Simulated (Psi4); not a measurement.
Run report: GeH₃Cl, single-point calculation

The run: single-point calculation of GeH₃Cl. Method and program: HF/cc-pVTZ, RHF (Psi4 1.11).

The geometry comes from this level: PBE0-D4/def2-TZVP.

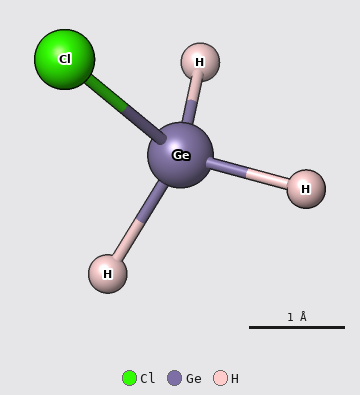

The input geometry (ball-and-stick view, seen at an oblique angle). Sticks mark near contacts.

**Key numbers**

```csv
quantity,value
outcome,converged
total energy,−2536.709986 hartree
basis functions,119
HOMO,−12.04 eV
LUMO,2.71 eV
dipole moment,2.16 D
hardware,"1 thread of Intel Xeon (Sapphire Rapids), 16 GiB of memory available, shared host"
wall time,4.5 s
peak memory,0.56 GiB
```

**The input (clgeh3.dat)**
```
memory 1.6 GB

molecule {
  Cl    -1.875800    -0.025100     0.641300
  Ge     0.161800    -0.013900    -0.060600
  H      0.160400     0.656200    -1.438100
  H      0.619000    -1.473700    -0.140600
  H      0.984500     0.782900     0.956700
  symmetry c1
}

set {
  basis cc-pVTZ
  scf_type df
  guess gwh
}

energy("scf")
print_variables()
```

Command:
```bash
psi4 clgeh3.dat clgeh3.out -n 1
```

**Output**
```
Psi4 1.11 release

   => Loading Basis Set <=

    Name: CC-PVTZ
    Role: ORBITAL
    Keyword: BASIS

         ---------------------------------------------------------
                                   SCF
                              RHF Reference
                        1 Threads,   1525 MiB Core
         ---------------------------------------------------------

  ==> Geometry <==

    Molecular point group: c1
    Full point group: C1

    Geometry (in Angstrom), charge = 0, multiplicity = 1:

       Center              X                  Y                   Z               Mass
    ------------   -----------------  -----------------  -----------------  -----------------
         CL          -1.412438366614    -0.007764350384     0.486546249779    34.968852682000
         GE           0.625161633386     0.003435649616    -0.215353750221    73.921177761000
         H            0.623761633386     0.673535649616    -1.592853750221     1.007825032230
         H            1.082361633386    -1.456364350384    -0.295353750221     1.007825032230
         H            1.447861633386     0.800235649616     0.801946249779     1.007825032230

  Running in c1 symmetry.

  Rotational constants: A =      2.60130  B =      0.14366  C =      0.14366 [cm^-1]
  Rotational constants: A =  77984.95348  B =   4306.94868  C =   4306.93937 [MHz]
  Nuclear repulsion =  176.393821920947829

  Charge       = 0
  Multiplicity = 1
  Electrons    = 52
  Nalpha       = 26
  Nbeta        = 26

  ==> Algorithm <==

  SCF Algorithm Type is DF.
  DIIS enabled.
  MOM disabled.
  Fractional occupation disabled.
  Guess Type is GWH.
  Energy threshold   = 1.00e-06
  Density threshold  = 1.00e-06
  Integral threshold = 1.00e-12

  ==> Primary Basis <==

  Basis Set: CC-PVTZ
    Blend: CC-PVTZ
    Number of shells: 45
    Number of basis functions: 119
    Number of Cartesian functions: 133
    Spherical Harmonics?: true
    Max angular momentum: 3

   => Loading Basis Set <=

    Name: (CC-PVTZ AUX)
    Role: JKFIT
    Keyword: DF_BASIS_SCF

  ==> Integral Setup <==

  DFHelper Memory: AOs need 0.048 GiB; user supplied 1.118 GiB.
  SCF_SUBTYPE=INCORE selected. In-core MEM_DF algorithm will be used.
  Using in-core AOs.

  ==> MemDFJK: Density-Fitted J/K Matrices <==

    J tasked:                   Yes
    K tasked:                   Yes
    wK tasked:                   No
    Memory [MiB]:              1144
    Algorithm:                 Core
    Schwarz Cutoff:           1E-12
    Mask sparsity (%):       0.0000
    Fitting Condition:        1E-10

   => Auxiliary Basis Set <=

  Basis Set: (CC-PVTZ AUX)
    Blend: CC-PVTZ-JKFIT
    Number of shells: 118
    Number of basis functions: 418
    Number of Cartesian functions: 519
    Spherical Harmonics?: true
    Max angular momentum: 4

  Minimum eigenvalue in the overlap matrix is 2.2374856045E-03.
  Reciprocal condition number of the overlap matrix is 4.5219437149E-04.
    Using symmetric orthogonalization.

  ==> Pre-Iterations <==

  SCF Guess: Generalized Wolfsberg-Helmholtz applied to core Hamiltonian.

   -------------------------------------------------------
    Irrep   Nso     Nmo     Nalpha   Nbeta   Ndocc  Nsocc
   -------------------------------------------------------
     A        119     119      26      26      26       0
   -------------------------------------------------------
    Total     119     119      26      26      26       0
   -------------------------------------------------------

  ==> Iterations <==

                           Total Energy        Delta E     RMS |[F,P]|

   @DF-RHF iter   1: -2532.87575138205739   -2.53288e+03   4.09371e-02 ADIIS/DIIS
   @DF-RHF iter   2: -2536.60573450176526   -3.72998e+00   3.12034e-03 ADIIS/DIIS
   @DF-RHF iter   3: -2536.69663470458272   -9.09002e-02   1.10339e-03 ADIIS/DIIS
   @DF-RHF iter   4: -2536.70796832542737   -1.13336e-02   3.66151e-04 ADIIS/DIIS
   @DF-RHF iter   5: -2536.70972182077367   -1.75350e-03   1.17087e-04 ADIIS/DIIS
   @DF-RHF iter   6: -2536.70996020370058   -2.38383e-04   3.54936e-05 DIIS
   @DF-RHF iter   7: -2536.70998435066622   -2.41470e-05   8.57283e-06 DIIS
   @DF-RHF iter   8: -2536.70998628228654   -1.93162e-06   1.84859e-06 DIIS
   @DF-RHF iter   9: -2536.70998635333808   -7.10515e-08   4.88566e-07 DIIS
  Energy and wave function converged.

  ==> Post-Iterations <==

    Orbital Energies [Eh]
    ---------------------

    Doubly Occupied:

       1A   -405.266407     2A   -104.819217     3A    -52.172862
       4A    -46.260761     5A    -46.259750     6A    -46.259750
       7A    -10.545271     8A     -8.011811     9A     -8.010535
      10A     -8.010535    11A     -7.218658    12A     -5.195722
      13A     -5.192922    14A     -5.192922    15A     -1.672636
      16A     -1.669602    17A     -1.669602    18A     -1.664866
      19A     -1.664865    20A     -1.078710    21A     -0.739650
      22A     -0.518214    23A     -0.518203    24A     -0.506037
      25A     -0.442489    26A     -0.442483

    Virtual:

      27A      0.099586    28A      0.151805    29A      0.151820
      30A      0.153784    31A      0.259224    32A      0.259227
      33A      0.274533    34A      0.297354    35A      0.348830
      36A      0.348836    37A      0.404276    38A      0.404276
      39A      0.404305    40A      0.493735    41A      0.549505
      42A      0.549518    43A      0.597595    44A      0.597609
      45A      0.679197    46A      0.729948    47A      0.729951
      48A      0.790517    49A      0.795752    50A      0.798253
      51A      0.798269    52A      0.964564    53A      0.964587
      54A      0.980733    55A      1.187541    56A      1.214145
      57A      1.214158    58A      1.245471    59A      1.245477
      60A      1.322539    61A      1.360476    62A      1.360480
      63A      1.416906    64A      1.485789    65A      1.485795
      66A      1.516896    67A      1.516920    68A      1.524572
      69A      1.556730    70A      1.680526    71A      1.763842
      72A      1.763849    73A      2.012162    74A      2.012192
      75A      2.075766    76A      2.284908    77A      2.284909
      78A      2.343615    79A      2.343616    80A      2.375818
      81A      2.423132    82A      2.426586    83A      2.471649
      84A      2.471651    85A      2.624282    86A      2.624287
      87A      2.631754    88A      2.691978    89A      2.748798
      90A      2.748801    91A      3.057878    92A      3.057898
      93A      3.197851    94A      3.418911    95A      3.482361
      96A      3.482362    97A      3.610620    98A      3.612973
      99A      3.612979   100A      3.760505   101A      3.792350
     102A      3.792399   103A      3.927856   104A      3.927912
     105A      3.953857   106A      4.020640   107A      4.141778
     108A      4.141790   109A      4.186840   110A      4.235416
     111A      4.346327   112A      4.346336   113A      4.378498
     114A      4.462254   115A      4.462276   116A      4.986074
     117A      4.986112   118A      5.085215   119A      5.348298

    Final Occupation by Irrep:
              A
    DOCC [    26 ]
    NA   [    26 ]
    NB   [    26 ]

  @DF-RHF Final Energy: -2536.70998635333808

   => Energetics <=

    Nuclear Repulsion Energy =            176.3938219209478291
    One-Electron Energy =               -3884.1988919392342723
    Two-Electron Energy =                1171.0950836649483335
    Total Energy =                      -2536.7099863533385360

Computation Completed

Properties will be evaluated at   0.000000,   0.000000,   0.000000 [a0]

Properties computed using the SCF density matrix

 Multipole Moments:

 ------------------------------------------------------------------------------------
     Multipole            Electronic (a.u.)      Nuclear  (a.u.)        Total (a.u.)
 ------------------------------------------------------------------------------------

 L = 1.  Multiply by 2.5417464519 to convert [e a0] to [Debye]
 Dipole X            :          2.4123295           -1.6106042            0.8017252
 Dipole Y            :          0.0131488           -0.0087801            0.0043688
 Dipole Z            :         -0.8312787            0.5550220           -0.2762567
 Magnitude           :                                                    0.8479978

 ------------------------------------------------------------------------------------

	total time  =          3 seconds =       0.05 minutes

  Variable Map:
  ----------------------------------------------------------------------------
  "CURRENT ENERGY"           =>   -2536.709986353338
  "CURRENT REFERENCE ENERGY" =>   -2536.709986353338
  "DD SOLVATION ENERGY"      =>       0.000000000000
  "HF KINETIC ENERGY"        =>    2536.791675472254
  "HF POTENTIAL ENERGY"      =>   -5073.501661825592
  "HF TOTAL ENERGY"          =>   -2536.709986353339
  "HF VIRIAL RATIO"          =>       1.999967798255
  "NUCLEAR REPULSION ENERGY" =>     176.393821920948
  "ONE-ELECTRON ENERGY"      =>   -3884.198891939234
  "PCM POLARIZATION ENERGY"  =>       0.000000000000
  "PE ENERGY"                =>       0.000000000000
  "SCF ITERATION ENERGY"     =>   -2536.709986353338
  "SCF ITERATIONS"           =>       9.000000000000
  "SCF TOTAL ENERGY"         =>   -2536.709986353338
  "TWO-ELECTRON ENERGY"      =>    1171.095083664948

  Array Variable Map:
  ----------------------------------------------------------------------------
  "CURRENT DIPOLE"           =>       0.801725240849 ... -0.276256727221 1 by 3
  "SCF DIPOLE"               =>       0.801725240849 ... -0.276256727221 1 by 3
  "SCF TOTAL ENERGIES"       =>   -2532.875751382057 ... -2536.709986353338 1 by 9

    Psi4 run time: 0:00:03.14
```

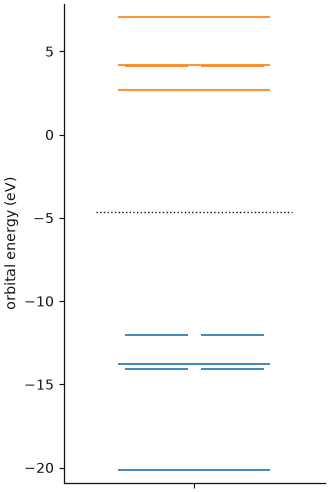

Orbital energies near the frontier; the dotted line parts filled from empty levels, and levels within 0.02 eV of each other stand side by side. Highest filled −12.04 eV, lowest empty 2.71 eV, 14.75 eV apart.
